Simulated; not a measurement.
**A ladder of methods for SiH2 (SMILES [H][Si][H])**

SiH2: 3 atoms, total charge 0, spin state singlet. As SMILES, `[H][Si][H]`. The shape is that of a GFN2-xTB optimisation.

```xyz
3

Si    0.0052   -0.0082   -0.6557
H     1.1102   -0.0200    0.3374
H    -1.1155    0.0282    0.3183
```

Quantity: the vertical energy of the triplet above the singlet, in eV. The values are calculated.

```
        level                    kind  program  value (eV)  less FCI/3-21G  CPU time (all runs)
   BLYP/3-21G                     GGA  unnamed        0.93           +0.31                1.3 s
    PBE/3-21G                     GGA  unnamed        0.70           +0.08                1.4 s
 r2SCAN/3-21G                meta-GGA  unnamed        0.51           -0.11                3.8 s
  BHLYP/3-21G           global hybrid  unnamed        0.89           +0.27                1.4 s
r2SCAN0/3-21G         hybrid meta-GGA  unnamed        0.51           -0.11                3.8 s
wB97M-V/3-21G  range-separated hybrid  unnamed        1.08           +0.46                 15 s
 B2PLYP/3-21G           double hybrid  unnamed        0.83           +0.21                1.7 s
    FCI/3-21G      exact in the basis  unnamed        0.62            0.00                0.9 s
```

FCI/3-21G is exact within its basis and frozen core, so for wave-function methods in that basis the difference is their error; functionals converge differently with the basis, so for them it is only a difference. The values span 0.51 to 1.08 eV. All rows use very small basis sets, so none should be taken for the real molecule's value. In so small a basis fixed costs decide the times, and correlated methods can beat functionals. CPU times are rough (shared hosts).

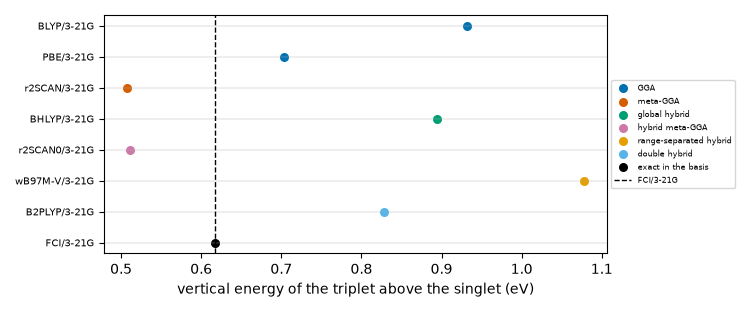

The values of the table, level by level.

Cost: 16 timed runs behind this (inputs of 3 atoms) took 0.46 to 8.7 s of wall time each (median 0.92 s), on one thread of Arm Neoverse V1. Launch command of the longest: `dft run molecule.yaml --threads 1 --pin off --max-ram 2610MiB --events-out events.jsonl --progress --plain --runs-dir runs`. The machines were shared, so the times are rough. The program was a development build.
